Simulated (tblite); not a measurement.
# CH₃GeNS: geometry relaxation (part 1 of 4)

CH₃GeNS (Ge(NCS)H3), computed with IPEA1-xTB, R-SCC, ALPB solvent chcl3 (tblite 0.8.0).

A bond length was changed on purpose from its optimised value. The run did not end well.

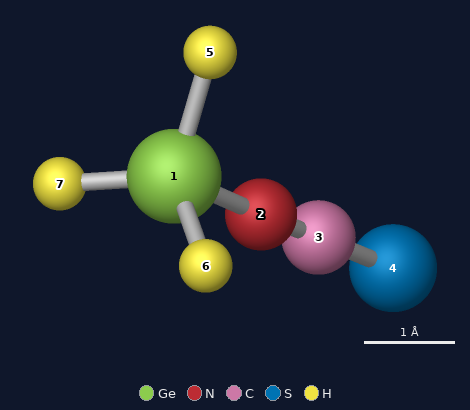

The structure as given in the input (ball-and-stick view, seen at a tilt; atoms are numbered from 1 in the order of the input). Sticks mark near contacts. Bond lengths as drawn: C–N 1.19 Å, C–S 1.55 Å, Ge–H 1.34 to 1.49 Å and Ge–N 1.78 Å.

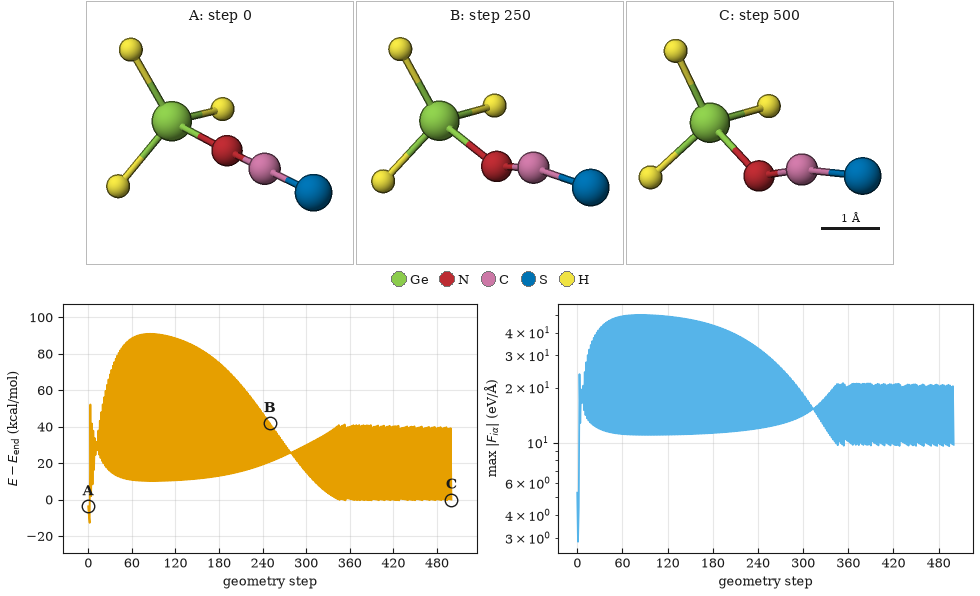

Frames of the relaxation (ball-and-stick view, seen at a tilt) above the curves, on which the letters mark them (steps are counted from 0).

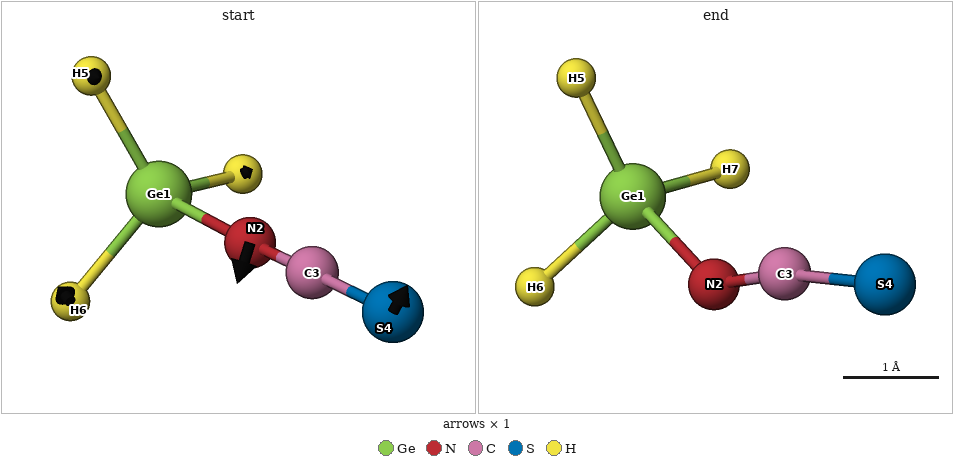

Before (left) and after (right) the relaxation, at one scale (ball-and-stick view, seen at a tilt). The black arrows give the displacements, at true length. The relaxation stopped without meeting its thresholds, so the last structure isn't shown to be converged. The largest move after the best rigid fit is that of N2, 0.46 Å. By element the largest moves are N 0.46 Å, S 0.34 Å, H 0.28 Å, C 0.07 Å, Ge 0.04 Å. Among the contacts that change: C3–S4 1.551 → 1.734 Å, Ge1–H7 1.343 → 1.486 Å, Ge1–N2 1.784 → 1.896 Å, N2–C3 1.193 → 1.160 Å. Among the angles that change: Ge1–N2–C3 178.5° → 144.2°, N2–C3–S4 179.7° → 170.4°, N2–Ge1–H5 106.0° → 108.5°. The energy rises by 3.67 kcal/mol in 500 geometry steps. Largest force component: 5.3 eV/Å at the start, 9.7 eV/Å at the end. (Atoms are counted from 1 in the order of the input.)

The input and output of the run follow.

### The input (run.py)
```python
# IPEA1-xTB geometry optimisation with ASE
import json
import numpy as np
from ase.io import read
from tblite.ase import TBLite
from ase.units import kcal, mol as mol_
from ase.units import Debye
from ase.optimize import MDMin

system = read("molecule.sdf")
start = system.get_positions()

system.calc = TBLite(
    method="IPEA1-xTB",
    charge=0,
    solvation=("alpb", "chcl3"),
    verbosity=0,
)
opt = MDMin(system, trajectory="opt.traj", logfile="-")
done = opt.run(fmax=0.05, steps=500)
print("converged:", done, "after", opt.nsteps, "steps")
print(f"Energy: {system.get_potential_energy() / (kcal / mol_):.6f} kcal/mol")
print(f"Dipole: {np.linalg.norm(system.get_dipole_moment()) / Debye:.4f} D")
print("Charges:", np.round(system.get_charges(), 4))
print("Final positions (angstrom):")
for a in system:
    print(f"{a.symbol:<2} {a.x:12.6f} {a.y:12.6f} {a.z:12.6f}")
print(f"largest displacement {np.linalg.norm(system.positions - start, axis=1).max():.4f} angstrom")
json.dump(dict(energy=system.get_potential_energy(), forces=system.get_forces().tolist(), dipole=system.get_dipole_moment().tolist(), charges=system.get_charges().tolist(),
               symbols=system.get_chemical_symbols(), start=start.tolist(), final=system.positions.tolist(), success=bool(done)), open("results.json", "w"))
```

### File molecule.sdf
```

     RDKit          3D

  7  6  0  0  0  0  0  0  0  0999 V2000
   -0.0018   -0.0018   -1.1522 Ge  0  0  0  0  0  4  0  0  0  0  0  0
   -0.0124    0.0167    0.6316 N   0  0  0  0  0  0  0  0  0  0  0  0
    0.0019    0.0053    1.8247 C   0  0  0  0  0  0  0  0  0  0  0  0
    0.0126   -0.0062    3.3761 S   0  0  0  0  0  0  0  0  0  0  0  0
    1.4356   -0.0012   -1.5539 H   0  0  0  0  0  0  0  0  0  0  0  0
   -0.7201    1.2365   -1.5725 H   0  0  0  0  0  0  0  0  0  0  0  0
   -0.6443   -1.1244   -1.5136 H   0  0  0  0  0  0  0  0  0  0  0  0
  2  1  1  0
  3  2  2  0
  4  3  2  0
  5  1  1  0
  6  1  1  0
  7  1  1  0
M  END
$$$$
```

Command:
```bash
python run.py
```

### Output
```
Step     Time          Energy          fmax
MDMin:    0 18:13:18     -376.735787        6.388462
MDMin:    1 18:13:18     -376.971675        3.453136
MDMin:    2 18:13:18     -377.127915        4.406876
MDMin:    3 18:13:18     -374.312677       23.687830
MDMin:    4 18:13:18     -376.493082       12.786962
MDMin:    5 18:13:18     -374.765809       19.536938
MDMin:    6 18:13:18     -376.213902       16.426787
MDMin:    7 18:13:18     -374.935186       16.667292
MDMin:    8 18:13:18     -375.868403       20.482461
MDMin:    9 18:13:18     -375.111407       15.045142
MDMin:   10 18:13:18     -375.512351       24.324158
MDMin:   11 18:13:18     -375.272837       14.136991
MDMin:   12 18:13:18     -375.198825       27.512310
MDMin:   13 18:13:18     -375.401931       13.584583
MDMin:   14 18:13:18     -374.932212       30.119194
MDMin:   15 18:13:18     -375.503378       13.203901
MDMin:   16 18:13:18     -374.700851       32.317604
MDMin:   17 18:13:18     -375.585663       12.914919
MDMin:   18 18:13:18     -374.495354       34.225915
MDMin:   19 18:13:18     -375.654501       12.681293
MDMin:   20 18:13:18     -374.309946       35.914770
MDMin:   21 18:13:18     -375.713344       12.484887
MDMin:   22 18:13:18     -374.141188       37.426823
MDMin:   23 18:13:18     -375.764345       12.315757
MDMin:   24 18:13:18     -373.986951       38.789247
MDMin:   25 18:13:18     -375.808936       12.168363
MDMin:   26 18:13:18     -373.845909       40.019807
MDMin:   27 18:13:18     -375.848114       12.037889
MDMin:   28 18:13:18     -373.716761       41.134650
MDMin:   29 18:13:18     -375.882707       11.922157
MDMin:   30 18:13:18     -373.598836       42.143136
MDMin:   31 18:13:18     -375.913279       11.819039
MDMin:   32 18:13:18     -373.491330       43.055028
MDMin:   33 18:13:18     -375.940343       11.726977
MDMin:   34 18:13:18     -373.393556       43.878455
MDMin:   35 18:13:18     -375.964316       11.644686
MDMin:   36 18:13:18     -373.304833       44.620964
MDMin:   37 18:13:18     -375.985563       11.571096
MDMin:   38 18:13:18     -373.224519       45.289389
MDMin:   39 18:13:18     -376.004396       11.505281
MDMin:   40 18:13:18     -373.151986       45.890095
MDMin:   41 18:13:18     -376.021088       11.446440
MDMin:   42 18:13:18     -373.086637       46.428962
MDMin:   43 18:13:18     -376.035879       11.393863
MDMin:   44 18:13:18     -373.027902       46.911420
MDMin:   45 18:13:18     -376.048979       11.346920
MDMin:   46 18:13:18     -372.975237       47.342531
MDMin:   47 18:13:18     -376.060576       11.305045
MDMin:   48 18:13:18     -372.928133       47.726929
MDMin:   49 18:13:18     -376.070833       11.267735
MDMin:   50 18:13:18     -372.886112       48.068888
MDMin:   51 18:13:18     -376.079895       11.234531
MDMin:   52 18:13:18     -372.848727       48.372347
MDMin:   53 18:13:18     -376.087893       11.205027
MDMin:   54 18:13:18     -372.815567       48.640878
MDMin:   55 18:13:18     -376.094940       11.178848
MDMin:   56 18:13:18     -372.786248       48.877782
MDMin:   57 18:13:18     -376.101138       11.155666
MDMin:   58 18:13:18     -372.760424       49.086019
MDMin:   59 18:13:18     -376.106576       11.135183
MDMin:   60 18:13:18     -372.737773       49.268301
MDMin:   61 18:13:18     -376.111334       11.117130
MDMin:   62 18:13:18     -372.718003       49.427078
MDMin:   63 18:13:18     -376.115482       11.101265
MDMin:   64 18:13:18     -372.700848       49.564572
MDMin:   65 18:13:18     -376.119085       11.087371
MDMin:   66 18:13:18     -372.686066       49.682786
MDMin:   67 18:13:18     -376.122197       11.075253
MDMin:   68 18:13:18     -372.673439       49.783528
MDMin:   69 18:13:18     -376.124868       11.064736
MDMin:   70 18:13:18     -372.662770       49.868428
MDMin:   71 18:13:18     -376.127143       11.055665
MDMin:   72 18:13:18     -372.653881       49.938920
MDMin:   73 18:13:18     -376.129059       11.047898
MDMin:   74 18:13:18     -372.646612       49.996310
MDMin:   75 18:13:18     -376.130652       11.041310
MDMin:   76 18:13:18     -372.640822       50.041762
MDMin:   77 18:13:18     -376.131952       11.035788
MDMin:   78 18:13:18     -372.636382       50.076313
MDMin:   79 18:13:18     -376.132987       11.031234
MDMin:   80 18:13:18     -372.633179       50.100873
MDMin:   81 18:13:18     -376.133780       11.027558
MDMin:   82 18:13:18     -372.631112       50.116256
MDMin:   83 18:13:18     -376.134351       11.024682
MDMin:   84 18:13:18     -372.630090       50.123185
MDMin:   85 18:13:18     -376.134721       11.022537
MDMin:   86 18:13:18     -372.630035       50.122294
MDMin:   87 18:13:18     -376.134905       11.021062
MDMin:   88 18:13:18     -372.630877       50.114148
MDMin:   89 18:13:18     -376.134917       11.020201
MDMin:   90 18:13:18     -372.632554       50.099236
MDMin:   91 18:13:18     -376.134770       11.019906
MDMin:   92 18:13:18     -372.635012       50.077992
MDMin:   93 18:13:18     -376.134475       11.020129
MDMin:   94 18:13:18     -372.638204       50.050789
MDMin:   95 18:13:18     -376.134042       11.020841
MDMin:   96 18:13:18     -372.642087       50.017966
MDMin:   97 18:13:18     -376.133478       11.022007
MDMin:   98 18:13:18     -372.646627       49.979796
MDMin:   99 18:13:18     -376.132791       11.023600
MDMin:  100 18:13:18     -372.651793       49.936521
MDMin:  101 18:13:18     -376.131988       11.025594
MDMin:  102 18:13:18     -372.657559       49.888340
MDMin:  103 18:13:18     -376.131072       11.027971
MDMin:  104 18:13:18     -372.663905       49.835416
MDMin:  105 18:13:18     -376.130049       11.030714
MDMin:  106 18:13:18     -372.670814       49.777882
MDMin:  107 18:13:18     -376.128921       11.033804
MDMin:  108 18:13:18     -372.678266       49.715876
MDMin:  109 18:13:18     -376.127692       11.037231
MDMin:  110 18:13:18     -372.686254       49.649475
MDMin:  111 18:13:18     -376.126364       11.040984
MDMin:  112 18:13:18     -372.694766       49.578740
MDMin:  113 18:13:18     -376.124939       11.045054
MDMin:  114 18:13:18     -372.703793       49.503745
MDMin:  115 18:13:18     -376.123419       11.049433
MDMin:  116 18:13:18     -372.713328       49.424542
MDMin:  117 18:13:19     -376.121804       11.054116
MDMin:  118 18:13:19     -372.723371       49.341130
MDMin:  119 18:13:19     -376.120094       11.059100
MDMin:  120 18:13:19     -372.733920       49.253506
MDMin:  121 18:13:19     -376.118291       11.064380
MDMin:  122 18:13:19     -372.744973       49.161675
MDMin:  123 18:13:19     -376.116392       11.069944
MDMin:  124 18:13:19     -372.756525       49.065684
MDMin:  125 18:13:19     -376.114401       11.075819
MDMin:  126 18:13:19     -372.768600       48.965318
MDMin:  127 18:13:19     -376.112311       11.081992
MDMin:  128 18:13:19     -372.781184       48.860677
MDMin:  129 18:13:19     -376.110124       11.088467
MDMin:  130 18:13:19     -372.794283       48.751693
MDMin:  131 18:13:19     -376.107840       11.095243
MDMin:  132 18:13:19     -372.807909       48.638275
MDMin:  133 18:13:19     -376.105455       11.102326
MDMin:  134 18:13:19     -372.822069       48.520341
MDMin:  135 18:13:19     -376.102968       11.109721
MDMin:  136 18:13:19     -372.836772       48.397809
MDMin:  137 18:13:19     -376.100376       11.117435
MDMin:  138 18:13:19     -372.852027       48.270600
MDMin:  139 18:13:19     -376.097677       11.125473
MDMin:  140 18:13:19     -372.867841       48.138638
MDMin:  141 18:13:19     -376.094869       11.133843
MDMin:  142 18:13:19     -372.884228       48.001785
MDMin:  143 18:13:19     -376.091948       11.142552
MDMin:  144 18:13:19     -372.901196       47.859948
MDMin:  145 18:13:19     -376.088912       11.151607
MDMin:  146 18:13:19     -372.918755       47.713008
MDMin:  147 18:13:19     -376.085758       11.161015
MDMin:  148 18:13:19     -372.936916       47.560848
MDMin:  149 18:13:19     -376.082482       11.170771
MDMin:  150 18:13:19     -372.955681       47.403497
MDMin:  151 18:13:19     -376.079085       11.180885
MDMin:  152 18:13:19     -372.975063       47.240838
MDMin:  153 18:13:19     -376.075560       11.191396
MDMin:  154 18:13:19     -372.995093       47.072585
MDMin:  155 18:13:19     -376.071902       11.202300
MDMin:  156 18:13:19     -373.015770       46.898726
MDMin:  157 18:13:19     -376.068109       11.213608
MDMin:  158 18:13:19     -373.037108       46.719134
MDMin:  159 18:13:19     -376.064177       11.225327
MDMin:  160 18:13:19     -373.059113       46.533725
MDMin:  161 18:13:19     -376.060103       11.237471
MDMin:  162 18:13:19     -373.081797       46.342387
MDMin:  163 18:13:19     -376.055883       11.250048
MDMin:  164 18:13:19     -373.105168       46.145025
MDMin:  165 18:13:19     -376.051514       11.263070
MDMin:  166 18:13:19     -373.129235       45.941541
MDMin:  167 18:13:19     -376.046991       11.276550
MDMin:  168 18:13:19     -373.154007       45.731829
MDMin:  169 18:13:19     -376.042312       11.290495
MDMin:  170 18:13:19     -373.179490       45.515808
MDMin:  171 18:13:19     -376.037472       11.304920
MDMin:  172 18:13:19     -373.205693       45.293380
MDMin:  173 18:13:19     -376.032467       11.319823
MDMin:  174 18:13:19     -373.232615       45.064541
MDMin:  175 18:13:19     -376.027296       11.335215
MDMin:  176 18:13:19     -373.260265       44.829157
MDMin:  177 18:13:19     -376.021953       11.351119
MDMin:  178 18:13:19     -373.288645       44.587184
MDMin:  179 18:13:19     -376.016435       11.367545
MDMin:  180 18:13:19     -373.317762       44.338521
MDMin:  181 18:13:19     -376.010739       11.384504
MDMin:  182 18:13:19     -373.347622       44.083091
MDMin:  183 18:13:19     -376.004859       11.402014
MDMin:  184 18:13:19     -373.378231       43.820796
MDMin:  185 18:13:19     -375.998791       11.420091
MDMin:  186 18:13:19     -373.409591       43.551567
MDMin:  187 18:13:19     -375.992531       11.438749
MDMin:  188 18:13:19     -373.441707       43.275344
MDMin:  189 18:13:19     -375.986075       11.458001
MDMin:  190 18:13:19     -373.474576       42.992095
MDMin:  191 18:13:19     -375.979419       11.477864
MDMin:  192 18:13:19     -373.508200       42.701779
MDMin:  193 18:13:19     -375.972559       11.498357
MDMin:  194 18:13:19     -373.542576       42.404352
MDMin:  195 18:13:19     -375.965491       11.519502
MDMin:  196 18:13:19     -373.577703       42.099783
MDMin:  197 18:13:19     -375.958212       11.541300
MDMin:  198 18:13:19     -373.613564       41.788135
MDMin:  199 18:13:19     -375.950720       11.563761
MDMin:  200 18:13:19     -373.650159       41.469375
MDMin:  201 18:13:19     -375.943011       11.586898
MDMin:  202 18:13:19     -373.687477       41.143549
MDMin:  203 18:13:19     -375.935082       11.610727
MDMin:  204 18:13:19     -373.725515       40.810607
MDMin:  205 18:13:19     -375.926929       11.635279
MDMin:  206 18:13:19     -373.764267       40.470527
MDMin:  207 18:13:19     -375.918547       11.660578
MDMin:  208 18:13:19     -373.803723       40.123339
MDMin:  209 18:13:19     -375.909935       11.686641
MDMin:  210 18:13:19     -373.843868       39.769093
MDMin:  211 18:13:19     -375.901088       11.713484
MDMin:  212 18:13:19     -373.884687       39.407851
MDMin:  213 18:13:19     -375.892005       11.741130
MDMin:  214 18:13:19     -373.926165       39.039668
MDMin:  215 18:13:19     -375.882683       11.769596
MDMin:  216 18:13:19     -373.968285       38.664625
MDMin:  217 18:13:19     -375.873120       11.798922
MDMin:  218 18:13:19     -374.011031       38.282768
MDMin:  219 18:13:19     -375.863313       11.829124
MDMin:  220 18:13:19     -374.054380       37.894227
MDMin:  221 18:13:19     -375.853261       11.860224
MDMin:  222 18:13:19     -374.098305       37.499157
MDMin:  223 18:13:19     -375.842963       11.892242
MDMin:  224 18:13:19     -374.142779       37.097705
MDMin:  225 18:13:19     -375.832419       11.925204
MDMin:  226 18:13:19     -374.187778       36.689993
MDMin:  227 18:13:19     -375.821629       11.959135
MDMin:  228 18:13:19     -374.233273       36.276193
MDMin:  229 18:13:19     -375.810592       11.994061
MDMin:  230 18:13:19     -374.279234       35.856492
```

Time and hardware: the tblite run behind this (7 atoms in its input) lasted 4.2 s of wall time on one thread of AMD EPYC 7R13 (Zen 3). The host was shared with other jobs.
